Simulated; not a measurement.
# C on Nb(110): change of the work function, part 2 of 6

Wanted: Δφ(θ) for C/Nb(110), starting from the hollow site.

Plane-wave DFT, LDA, built-in PAW (the session's first sound run).

So far, work function, upper face (eV): step 2 (the clean slab) 4.69.

**3. The covered slab, k-mesh 4×4×1, coverage 0.111 ML**

System of this step: Nb36C (C/Nb(110)). The cell holds 37 atoms: 36 Nb and 1 C. Its edges and angles: a = 8.574 Å, b = 8.574 Å, c = 26.548 Å, α = 90.0°, β = 90.0°, γ = 70.5°. Vacuum lies along c.

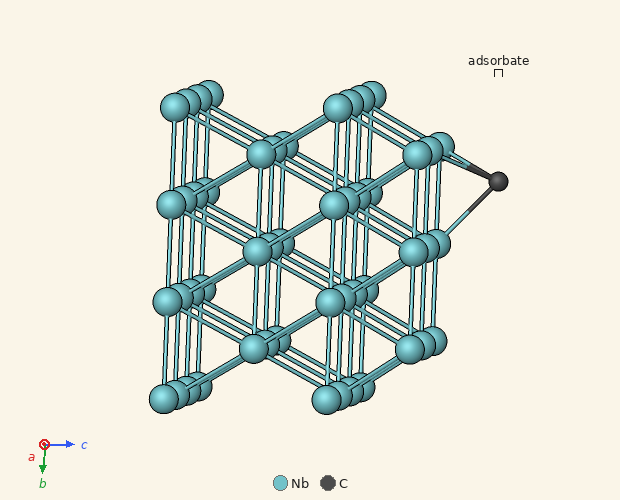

The cell of this step (niobium teal, carbon dark grey). Some periodic images of atoms are drawn too.

The clean slab as it ended is repeated in the plane and the adsorbate is set on one face; the cell's size fixes the coverage, and the k-mesh shrinks with it to keep the sampling density about even. Adsorbate and upper layers relax, since the dipole depends on the height.

Contents of input.yaml:

```yaml
crystal:
  lattice:
    - [7.0003571337, -4.95, 0.0]
    - [7.0003571337, 4.95, 0.0]
    - [0.0, 0.0, 26.5480746552]
  atoms:
    - { symbol: Nb, position: [0.0, 0.0, 0.3390076349] }
    - { symbol: Nb, position: [0.1666666667, 0.1666666667, 0.4269029874] }
    - { symbol: Nb, position: [0.0, 0.0, 0.5124621674] }
    - { symbol: Nb, position: [0.1666666667, 0.1666666667, 0.5931674883] }
    - { symbol: Nb, position: [0.0, 0.3333333333, 0.3390076349] }
    - { symbol: Nb, position: [0.1666666667, 0.5, 0.4269029874] }
    - { symbol: Nb, position: [0.0, 0.3333333333, 0.5124621674] }
    - { symbol: Nb, position: [0.1666666667, 0.5, 0.5931674883] }
    - { symbol: Nb, position: [0.0, 0.6666666667, 0.3390076349] }
    - { symbol: Nb, position: [0.1666666667, 0.8333333333, 0.4269029874] }
    - { symbol: Nb, position: [0.0, 0.6666666667, 0.5124621674] }
    - { symbol: Nb, position: [0.1666666667, 0.8333333333, 0.5931674883] }
    - { symbol: Nb, position: [0.3333333333, 0.0, 0.3390076349] }
    - { symbol: Nb, position: [0.5, 0.1666666667, 0.4269029874] }
    - { symbol: Nb, position: [0.3333333333, 0.0, 0.5124621674] }
    - { symbol: Nb, position: [0.5, 0.1666666667, 0.5931674883] }
    - { symbol: Nb, position: [0.3333333333, 0.3333333333, 0.3390076349] }
    - { symbol: Nb, position: [0.5, 0.5, 0.4269029874] }
    - { symbol: Nb, position: [0.3333333333, 0.3333333333, 0.5124621674] }
    - { symbol: Nb, position: [0.5, 0.5, 0.5931674883] }
    - { symbol: Nb, position: [0.3333333333, 0.6666666667, 0.3390076349] }
    - { symbol: Nb, position: [0.5, 0.8333333333, 0.4269029874] }
    - { symbol: Nb, position: [0.3333333333, 0.6666666667, 0.5124621674] }
    - { symbol: Nb, position: [0.5, 0.8333333333, 0.5931674883] }
    - { symbol: Nb, position: [0.6666666667, 0.0, 0.3390076349] }
    - { symbol: Nb, position: [0.8333333333, 0.1666666667, 0.4269029874] }
    - { symbol: Nb, position: [0.6666666667, 0.0, 0.5124621674] }
    - { symbol: Nb, position: [0.8333333333, 0.1666666667, 0.5931674883] }
    - { symbol: Nb, position: [0.6666666667, 0.3333333333, 0.3390076349] }
    - { symbol: Nb, position: [0.8333333333, 0.5, 0.4269029874] }
    - { symbol: Nb, position: [0.6666666667, 0.3333333333, 0.5124621674] }
    - { symbol: Nb, position: [0.8333333333, 0.5, 0.5931674883] }
    - { symbol: Nb, position: [0.6666666667, 0.6666666667, 0.3390076349] }
    - { symbol: Nb, position: [0.8333333333, 0.8333333333, 0.4269029874] }
    - { symbol: Nb, position: [0.6666666667, 0.6666666667, 0.5124621674] }
    - { symbol: Nb, position: [0.8333333333, 0.8333333333, 0.5931674883] }
    - { symbol: C, position: [0.28, 0.28, 0.6609923651] }
kpoints:
  mp_grid: { grid: [4, 4, 1] }
hamiltonian:
  xc: lda
scf:
  occupations: { method: fermi_dirac, width: 0.1 }
  convergence: { dr2_threshold: 1.0e-08 }
efield:
  axis: 3
  dipole_correction: true
  ramp_position: 0.97
  ramp_width: 0.06
relax:
  f_tol: 0.02
  max_steps: 60
  constraints:
    - { sites: [0, 1, 4, 5, 8, 9, 12, 13, 16, 17, 20, 21, 24, 25, 28, 29, 32, 33] }
output:
  bader: true
  write_potential: true
  write_density: true
  volumetric_format: npy
```

The run is started by

```bash
> dft run input.yaml --threads 4 --pin off --max-ram 12288MiB --backend cpu --events-out ev --progress --plain --runs-dir out
```

Numbers of over 12 decimals in the logs are rounded to 6 here.

The log of the run:

```text
[...]
Crystal: 37 atoms, lattice volume = 1839.875 Å³
Basis set: ecut = 420 eV, 36047 PW (Γ)
Bands: 284, of which v1, the nominal top of the filled ones, is band 236 counted from 1 (235 counted from 0)
Symmetry: 2 space group operations
[...]
k-points: 7 of 16 (time reversal used)
[...]
SCF iter   1: F=—  HF=-160153.311526 eV  |F-HF|=—  |Δ(HF+E_count)|=         —  Δρ=1.04e-2  dr2=2.87e1  ethr=1.77e-3  p=-0.175 e·Å  D=-1.72e-2 V/Å  ΔV_dip=0.46 eV  dr2_dipole=2.14e-1  V_vac-E_F(+/−)=5.65/5.19 eV  ⟨swp⟩=11.4  Hψ=10327  notcnv=0  defer=2
[...]
SCF iter   9: F=-160152.363631 eV  HF=-160152.363631 eV  |F-HF|=3.67e-9  |Δ(HF+E_count)|=   6.43e-8  Δρ=5.61e-7  dr2=7.39e-9  ethr=2.12e-12  p=-0.176 e·Å  D=-1.73e-2 V/Å  ΔV_dip=0.46 eV  dr2_dipole=1.62e-10  V_vac-E_F(+/−)=5.24/4.78 eV  ⟨swp⟩=11.0  Hψ=14363  notcnv=0
SCF 1 converged in 9 iterations: F = -160152.363631 eV  dr2 = 7.39e-9
[...]
relax step   1: F+E_penalty+E_count = -160152.36363060 eV  Δ(F+E_penalty+E_count) = +0.000e0 eV  max|allowed force component| = 4.808e0 eV/Å  Δτ_max = 0.0000 Å  (9 SCF iters, accepted)
[...]
SCF iter   9: F=-160153.746377 eV  HF=-160153.746377 eV  |F-HF|=6.90e-9  |Δ(HF+E_count)|=   7.12e-8  Δρ=4.01e-7  dr2=3.82e-9  ethr=2.12e-12  p=-0.127 e·Å  D=-1.25e-2 V/Å  ΔV_dip=0.33 eV  dr2_dipole=1.70e-11  V_vac-E_F(+/−)=5.12/4.79 eV  ⟨swp⟩=10.6  Hψ=14377  notcnv=0
SCF 2 converged in 9 iterations: F = -160153.746377 eV  dr2 = 3.82e-9
[...]
relax step   2: F+E_penalty+E_count = -160153.74637716 eV  Δ(F+E_penalty+E_count) = -1.383e0 eV  max|allowed force component| = 4.331e0 eV/Å  Δτ_max = 0.1949 Å  (9 SCF iters, accepted)
[...]
SCF iter   9: F=-160154.668330 eV  HF=-160154.668330 eV  |F-HF|=3.35e-9  |Δ(HF+E_count)|=   4.35e-8  Δρ=2.80e-7  dr2=1.91e-9  ethr=2.12e-12  p=-0.074 e·Å  D=-7.27e-3 V/Å  ΔV_dip=0.19 eV  dr2_dipole=8.02e-11  V_vac-E_F(+/−)=4.98/4.79 eV  ⟨swp⟩=10.0  Hψ=13634  notcnv=0
SCF 3 converged in 9 iterations: F = -160154.668330 eV  dr2 = 1.91e-9
relax step   3: F+E_penalty+E_count = -160154.66832962 eV  Δ(F+E_penalty+E_count) = -9.220e-1 eV  max|allowed force component| = 2.294e0 eV/Å  Δτ_max = 0.1950 Å  (9 SCF iters, accepted)
[... from here on, the SCF cycles and remarks between the steps are left out ...]
relax step   4: F+E_penalty+E_count = -160155.05905740 eV  Δ(F+E_penalty+E_count) = -3.907e-1 eV  max|allowed force component| = 6.545e-1 eV/Å  Δτ_max = 0.1948 Å  (9 SCF iters, accepted)
relax step   5: F+E_penalty+E_count = -160155.20725193 eV  Δ(F+E_penalty+E_count) = -1.482e-1 eV  max|allowed force component| = 2.146e-1 eV/Å  Δτ_max = 0.1982 Å  (9 SCF iters, accepted)
relax step   6: F+E_penalty+E_count = -160155.29993783 eV  Δ(F+E_penalty+E_count) = -9.269e-2 eV  max|allowed force component| = 2.637e-1 eV/Å  Δτ_max = 0.2000 Å  (9 SCF iters, accepted)
relax step   7: F+E_penalty+E_count = -160155.40139645 eV  Δ(F+E_penalty+E_count) = -1.015e-1 eV  max|allowed force component| = 5.834e-1 eV/Å  Δτ_max = 0.1505 Å  (9 SCF iters, accepted)
relax step   8: F+E_penalty+E_count = -160155.66568627 eV  Δ(F+E_penalty+E_count) = -2.643e-1 eV  max|allowed force component| = 9.317e-1 eV/Å  Δτ_max = 0.1935 Å  (9 SCF iters, accepted)
relax step   9: F+E_penalty+E_count = -160156.01010254 eV  Δ(F+E_penalty+E_count) = -3.444e-1 eV  max|allowed force component| = 9.265e-1 eV/Å  Δτ_max = 0.1997 Å  (9 SCF iters, accepted)
relax step  10: F+E_penalty+E_count = -160156.23623160 eV  Δ(F+E_penalty+E_count) = -2.261e-1 eV  max|allowed force component| = 4.537e-1 eV/Å  Δτ_max = 0.1915 Å  (10 SCF iters, accepted)
relax step  11: F+E_penalty+E_count = -160156.28649277 eV  Δ(F+E_penalty+E_count) = -5.026e-2 eV  max|allowed force component| = 2.537e-1 eV/Å  Δτ_max = 0.0759 Å  (9 SCF iters, accepted)
relax step  12: F+E_penalty+E_count = -160156.28984721 eV  Δ(F+E_penalty+E_count) = -3.354e-3 eV  max|allowed force component| = 1.063e-1 eV/Å  Δτ_max = 0.0368 Å  (8 SCF iters, accepted)
relax step  13: F+E_penalty+E_count = -160156.29331639 eV  Δ(F+E_penalty+E_count) = -3.469e-3 eV  max|allowed force component| = 2.481e-2 eV/Å  Δτ_max = 0.0236 Å  (8 SCF iters, accepted)
SCF iter   1: F=—  HF=-160156.294877 eV  |F-HF|=—  |Δ(HF+E_count)|=         —  Δρ=1.99e-4  dr2=1.11e-3  ethr=3.76e-6  p=0.025 e·Å  D=2.47e-3 V/Å  ΔV_dip=-0.07 eV  dr2_dipole=3.53e-5  V_vac-E_F(+/−)=4.72/4.79 eV  ⟨swp⟩=2.0  Hψ=3057  notcnv=0
[...]
SCF iter   7: F=-160156.293676 eV  HF=-160156.293676 eV  |F-HF|=9.60e-10  |Δ(HF+E_count)|=   4.95e-9  Δρ=1.75e-7  dr2=8.42e-10  ethr=2.12e-12  p=0.025 e·Å  D=2.49e-3 V/Å  ΔV_dip=-0.07 eV  dr2_dipole=4.29e-11  V_vac-E_F(+/−)=4.72/4.78 eV  ⟨swp⟩=9.1  Hψ=12837  notcnv=0
SCF 14 converged in 7 iterations: F = -160156.293676 eV  dr2 = 8.42e-10
relax step  14: F+E_penalty+E_count = -160156.29367626 eV  Δ(F+E_penalty+E_count) = -3.599e-4 eV  max|allowed force component| = 2.830e-3 eV/Å  Δτ_max = 0.0059 Å  (7 SCF iters, accepted)
NSCF: frozen V_eff on 7 k-points
[...]
SCF converged after 7 iterations
Free energy (F): -160156.293676 eV
[...]
Internal energy: -160154.822767 eV  (E = F + TS)
E sigma→0 (E₀):  -160155.558222 eV
Entropy (-TS):   -1.470909 eV (-39.754 meV/atom)
Fermi energy:    3.286936 eV
Dipole field:    D = 0.002496 V/Å  (p = 0.025378 e·Å, saw-weighted, corrected)
Work function:   Φ+ = 4.7187 eV   Φ− = 4.7850 eV
[...]
--- Forces (eV/Å), atoms counted from 1 ---
  atom   1  Nb     0.01082161     0.00000000     0.77525670
  atom   2  Nb     0.18588199     0.00000000    -0.72100058
  atom   3  Nb    -0.00248870     0.00000000     0.00145626
  atom   4  Nb     0.00015995     0.00000000     0.00019158
  atom   5  Nb    -0.02248716    -0.01649430     0.76701113
  atom   6  Nb    -0.00002566     0.01282562    -0.78769933
  atom   7  Nb     0.00048952    -0.00085163    -0.00033521
  atom   8  Nb    -0.00124234    -0.00097370     0.00141504
  atom   9  Nb     0.00004877    -0.10046107     0.77253882
  atom  10  Nb     0.08245030     0.03384399    -0.77020317
  atom  11  Nb     0.00060046     0.00179288     0.00103933
  atom  12  Nb     0.00264079     0.00003738    -0.00029716
  atom  13  Nb    -0.02248716     0.01649430     0.76701113
  atom  14  Nb    -0.00002566    -0.01282562    -0.78769933
  atom  15  Nb     0.00048952     0.00085163    -0.00033521
  atom  16  Nb    -0.00124234     0.00097370     0.00141504
  atom  17  Nb    -0.00001718    -0.00000000     0.77315352
  atom  18  Nb    -0.18567218    -0.00000000    -0.72037786
  atom  19  Nb    -0.00259938    -0.00000000     0.00100916
  atom  20  Nb     0.00142011    -0.00000000    -0.00130309
  atom  21  Nb     0.02246952    -0.01654795     0.76700046
  atom  22  Nb    -0.08318018    -0.03409635    -0.76961859
  atom  23  Nb     0.00057142     0.00016542    -0.00063220
  atom  24  Nb    -0.00223511    -0.00030920     0.00011691
  atom  25  Nb     0.00004877     0.10046107     0.77253882
  atom  26  Nb     0.08245030    -0.03384399    -0.77020317
  atom  27  Nb     0.00060046    -0.00179288     0.00103933
  atom  28  Nb     0.00264079    -0.00003738    -0.00029716
  atom  29  Nb     0.02246952     0.01654795     0.76700046
  atom  30  Nb    -0.08318018     0.03409635    -0.76961859
  atom  31  Nb     0.00057142    -0.00016542    -0.00063220
  atom  32  Nb    -0.00223511     0.00030920     0.00011691
  atom  33  Nb    -0.01083116    -0.00000000     0.77537696
  atom  34  Nb    -0.00046592    -0.00000000    -0.84279301
  atom  35  Nb     0.00196765    -0.00000000    -0.00283045
  atom  36  Nb     0.00210777     0.00000000     0.00053758
  atom  37  C     -0.00048441    -0.00000000     0.00007012
  max |Σ_I F_I| component: 5.81e-4 eV/Å
--- Band table (eV; the first three rows and the last of 7) ---
  k-point 0: bands = [... 232 lower, 3.3564, 3.4340, 3.4536, 3.4816, 3.5065, 3.5161, 3.6171, 3.6198, ... 44 higher]
  k-point 1: bands = [... 232 lower, 3.2132, 3.2498, 3.2803, 3.3342, 3.3484, 3.3601, 3.4213, 3.5168, ... 44 higher]
  k-point 2: bands = [... 232 lower, 3.0926, 3.1241, 3.1752, 3.2305, 3.3019, 3.3073, 3.4262, 3.4816, ... 44 higher]
  k-point 6: bands = [... 232 lower, 3.0896, 3.1055, 3.1090, 3.1336, 3.1576, 3.2040, 3.2047, 3.2391, ... 44 higher]
--- Relaxed structure (14 steps of the walk, 14 accepted, 0 SCFs on fresh bases) ---
  F+E_penalty+E_count = -160156.29367626 eV   max|allowed force component| = 2.830e-3 eV/Å
  atoms:
    - { symbol: Nb, position: [0.0, 0.0, 0.339008] }
    - { symbol: Nb, position: [0.166667, 0.166667, 0.426903] }
    - { symbol: Nb, position: [0.00281833, 0.00281833, 0.512933] }
    - { symbol: Nb, position: [0.177049, 0.177049, 0.593370] }
    - { symbol: Nb, position: [0.0, 0.333333, 0.339008] }
    - { symbol: Nb, position: [0.1666666667, 0.500000, 0.426903] }
    - { symbol: Nb, position: [-0.000167482, 0.335427, 0.512232] }
    - { symbol: Nb, position: [0.128342, 0.538350, 0.597407] }
    - { symbol: Nb, position: [0.0, 0.666667, 0.339008] }
    - { symbol: Nb, position: [0.166667, 0.833333, 0.426903] }
    - { symbol: Nb, position: [-0.00526918, 0.671915, 0.510319] }
    - { symbol: Nb, position: [0.169977, 0.840873, 0.594521] }
    - { symbol: Nb, position: [0.333333, 0.0, 0.339008] }
    - { symbol: Nb, position: [0.500000, 0.1666666667, 0.426903] }
    - { symbol: Nb, position: [0.335427, -0.000167482, 0.512232] }
    - { symbol: Nb, position: [0.538350, 0.128342, 0.597407] }
    - { symbol: Nb, position: [0.333333, 0.333333, 0.339008] }
    - { symbol: Nb, position: [0.5, 0.5, 0.426903] }
    - { symbol: Nb, position: [0.333349, 0.333349, 0.514812] }
    - { symbol: Nb, position: [0.489609, 0.489609, 0.593388] }
    - { symbol: Nb, position: [0.3333333333, 0.666667, 0.339008] }
    - { symbol: Nb, position: [0.5, 0.833333, 0.426903] }
    - { symbol: Nb, position: [0.331234, 0.666813, 0.512237] }
    - { symbol: Nb, position: [0.496618, 0.825812, 0.594522] }
    - { symbol: Nb, position: [0.666667, 0.0, 0.339008] }
    - { symbol: Nb, position: [0.833333, 0.166667, 0.426903] }
    - { symbol: Nb, position: [0.671915, -0.00526918, 0.510319] }
    - { symbol: Nb, position: [0.840873, 0.169977, 0.594521] }
    - { symbol: Nb, position: [0.666667, 0.3333333333, 0.339008] }
    - { symbol: Nb, position: [0.833333, 0.5, 0.426903] }
    - { symbol: Nb, position: [0.666813, 0.331234, 0.512237] }
    - { symbol: Nb, position: [0.825812, 0.496618, 0.594522] }
    - { symbol: Nb, position: [0.666667, 0.666667, 0.339008] }
    - { symbol: Nb, position: [0.8333333333, 0.8333333333, 0.426903] }
    - { symbol: Nb, position: [0.663828, 0.663828, 0.512952] }
    - { symbol: Nb, position: [0.833293, 0.833293, 0.593048] }
    - { symbol: C, position: [0.333332, 0.333332, 0.603407] }
--- Bader charges: 37 sites ---
  site symbol  charge [e]  shift [e]
     0     Nb     -0.0799     0.0000
     1     Nb      0.0809     0.0000
     2     Nb      0.0507     0.0000
     3     Nb      0.3476     0.0003
     4     Nb     -0.0771     0.0000
     5     Nb      0.0675     0.0000
     6     Nb      0.0752     0.0000
     7     Nb      0.3567     0.0000
     8     Nb     -0.0763     0.0000
     9     Nb      0.0798     0.0000
    10     Nb      0.0334     0.0001
    11     Nb     -0.1369     0.0000
    12     Nb     -0.0771     0.0000
    13     Nb      0.0674     0.0000
    14     Nb      0.0752     0.0000
    15     Nb      0.3567     0.0000
    16     Nb     -0.0782     0.0000
    17     Nb      0.0809     0.0000
    18     Nb      0.3297     0.0003
    19     Nb      0.3476     0.0003
    20     Nb     -0.0771     0.0000
    21     Nb      0.0798     0.0000
    22     Nb      0.0753     0.0000
    23     Nb     -0.1369     0.0000
    24     Nb     -0.0763     0.0000
    25     Nb      0.0798     0.0000
    26     Nb      0.0334     0.0001
    27     Nb     -0.1369     0.0000
    28     Nb     -0.0770     0.0000
    29     Nb      0.0798     0.0000
    30     Nb      0.0753     0.0000
    31     Nb     -0.1369     0.0000
    32     Nb     -0.0799     0.0000
    33     Nb      0.0768     0.0000
    34     Nb      0.0507     0.0000
    35     Nb     -0.0849     0.0000
    36      C     -1.5687     0.0005
  estimated error of the sums over rays = 8.0e-4 e
```

Wall time 37 min (4 threads of Arm Neoverse V1, shared host); peak memory 9.2 GiB; 2.5 h of CPU time.

The steps of the relaxation:

| step | energy less that of the first step (eV) | largest force component (eV/Å) |
| --- | --- | --- |
| 1 | 0.0000 | 4.8078 |
| 2 | -1.3827 | 4.3311 |
| 3 | -2.3047 | 2.2943 |
| 4 | -2.6954 | 0.6545 |
| 5 | -2.8436 | 0.2146 |
| 6 | -2.9363 | 0.2637 |
| 7 | -3.0378 | 0.5834 |
| 8 | -3.3021 | 0.9317 |
| 9 | -3.6465 | 0.9265 |
| 10 | -3.8726 | 0.4537 |
| 11 | -3.9229 | 0.2537 |
| 12 | -3.9262 | 0.1063 |
| 13 | -3.9297 | 0.0248 |
| 14 | -3.9300 | 0.0028 |

The run keeps the 2 symmetry operations that it works with, so distortions that break them were not tested.

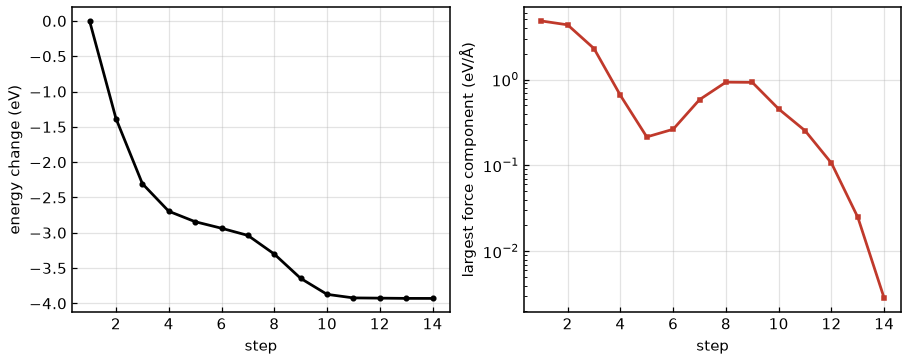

Energy and largest force along the relaxation.

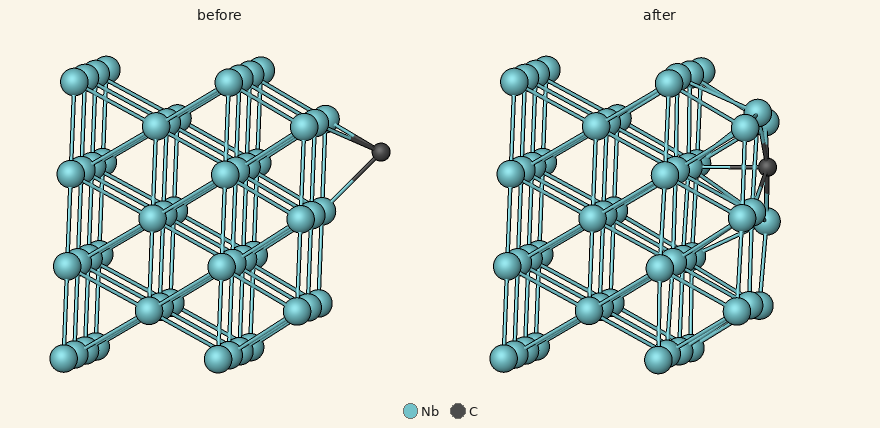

The structure before and after the relaxation, drawn at the same scale.

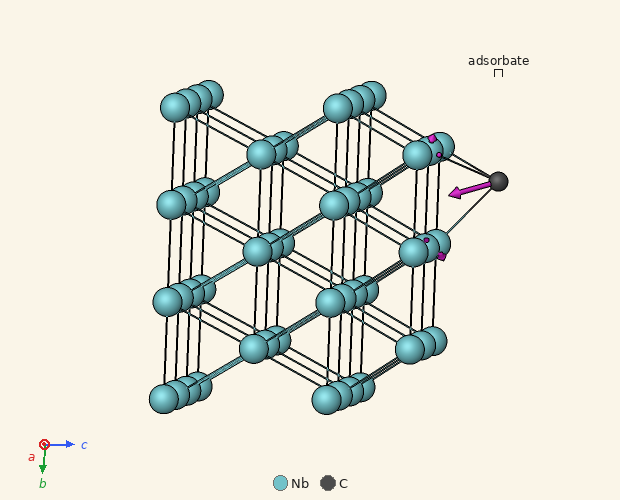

Displacements in the relaxation, scaled; the longest in the cell stands for 1.70 Å. Some periodic images of atoms are drawn too.

The atoms that moved most (Å):

| atom | dx | dy | dz | length |
| --- | --- | --- | --- | --- |
| C37 | 0.747 | 0.000 | -1.529 | 1.701 |
| Nb8 | 0.000 | 0.380 | 0.113 | 0.396 |
| Nb16 | 0.000 | -0.380 | 0.113 | 0.396 |
| Nb20 | -0.145 | 0.000 | 0.006 | 0.146 |
| Nb4 | 0.145 | 0.000 | 0.005 | 0.145 |
| Nb24 | -0.076 | -0.020 | 0.036 | 0.087 |
| Nb32 | -0.076 | 0.020 | 0.036 | 0.087 |
| Nb28 | 0.076 | -0.021 | 0.036 | 0.087 |

Final coordinates:

```xyz
37
Lattice="7.0004 -4.9500 0.0000 7.0004 4.9500 0.0000 0.0000 0.0000 26.5481" Properties=species:S:1:pos:R:3
Nb    0.0000    0.0000    9.0000
Nb    2.3335    0.0000   11.3335
Nb    0.0395    0.0000   13.6174
Nb    2.4788    0.0000   15.7528
Nb    2.3335    1.6500    9.0000
Nb    4.6669    1.6500   11.3335
Nb    2.3469    1.6612   13.5988
Nb    4.6671    2.0295   15.8600
Nb    4.6669    3.3000    9.0000
Nb    7.0004    3.3000   11.3335
Nb    4.6668    3.3521   13.5480
Nb    7.0763    3.3209   15.7834
Nb    2.3335   -1.6500    9.0000
Nb    4.6669   -1.6500   11.3335
Nb    2.3469   -1.6612   13.5988
Nb    4.6671   -2.0295   15.8600
Nb    4.6669    0.0000    9.0000
Nb    7.0004    0.0000   11.3335
Nb    4.6671    0.0000   13.6673
Nb    6.8549    0.0000   15.7533
Nb    7.0004    1.6500    9.0000
Nb    9.3338    1.6500   11.3335
Nb    6.9867    1.6611   13.5989
Nb    9.2575    1.6295   15.7834
Nb    4.6669   -3.3000    9.0000
Nb    7.0004   -3.3000   11.3335
Nb    4.6668   -3.3521   13.5480
Nb    7.0763   -3.3209   15.7834
Nb    7.0004   -1.6500    9.0000
Nb    9.3338   -1.6500   11.3335
Nb    6.9867   -1.6611   13.5989
Nb    9.2575   -1.6295   15.7834
Nb    9.3338    0.0000    9.0000
Nb   11.6673    0.0000   11.3335
Nb    9.2941    0.0000   13.6179
Nb   11.6667    0.0000   15.7443
C     4.6669    0.0000   16.0193
```

This step gave:

| Item | Value |
| --- | --- |
| energy at zero smearing | -160155.5582 eV |
| work function, upper face | 4.719 eV |
| work function, lower face | 4.785 eV |
| dipole along the normal | 0.02538 e·Å |
| step between the vacuum levels | -0.06626 eV |

Running mean over 2.333 Å of the planar mean; the ramp of the sawtooth is left out. The electron's electrostatic potential energy less the Fermi level by z:

| z (Å) | electron's electrostatic potential energy less the Fermi level (eV) |
| --- | --- |
| 4 | 4.78 |
| 6 | 4.60 |
| 8 | -5.66 |
| 10 | -10.8 |
| 12 | -11.3 |
| 14 | -11.4 |
| 16 | -11.1 |
| 18 | 3.69 |
| 20 | 4.71 |
| 22 | 4.72 |

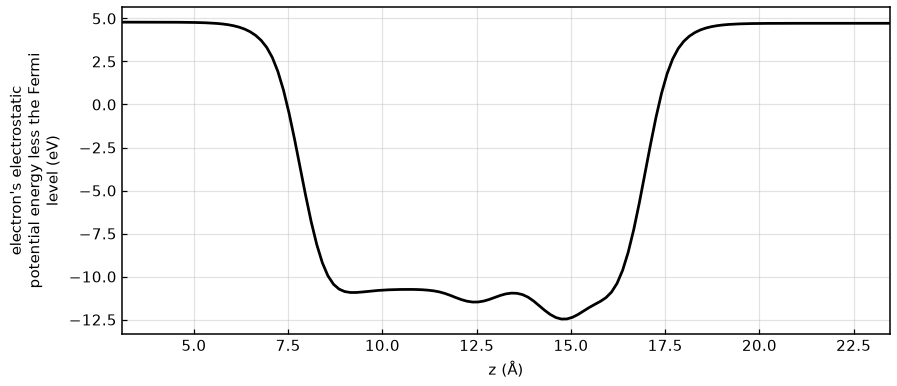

Electron's electrostatic potential energy less the Fermi level, plotted against z.

The relaxation took 14 steps and lowered the energy by 3.9 eV; the largest force on the free atoms ends at 0.0028 eV/Å.

The covered face has 4.72 eV, +0.03 eV against the clean one; the bare back face has moved by -0.00 eV, a measure of how thin the slab is. The added atoms end 0.2 Å over the highest substrate atom on average, so this is no overlayer any more.

[end of part 2 of 6]

[Logs are printed without paths, hosts, clocks, repeated set-up lines and the standing remarks that a program may print on its own settings, such as how far it seeks lower states.]

[Hosts, paths, dates, database ids (printed as entryN), source tags and the programs' standing remarks are cut or masked in the printed files.]

[Maps of the electrostatic potential energy from the program leave out the sawtooth potential of an applied field or a dipole correction, so their vacuum need not be flat; planar profiles and work functions include it.]
